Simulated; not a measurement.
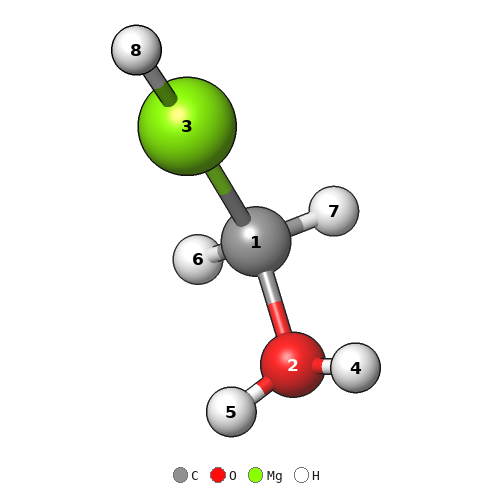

Atoms carry their numbers in the input. State: charge +1, singlet. Computed geometry: PBE0-D4/def2-TZVP optimisation. No frequency run is at hand to confirm it as a minimum.

What are the angles O2–C1–Mg3, O2–C1–H6, Mg3–C1–H6, H6–C1–H7, C1–O2–H4, H4–O2–H5, C1–Mg3–H8?

| angle | degrees |
| --- | --- |
| O2–C1–Mg3 | 121.3 |
| O2–C1–H6 | 99.9 |
| Mg3–C1–H6 | 114.2 |
| H6–C1–H7 | 105.0 |
| C1–O2–H4 | 113.5 |
| H4–O2–H5 | 109.4 |
| C1–Mg3–H8 | 173.6 |

The PBE0-D4/def2-TZVP run behind this (8 atoms in its input) took 9.5 s of wall time on 2 threads of Intel Xeon Platinum 8488C. The host was shared, and the program was a development build.
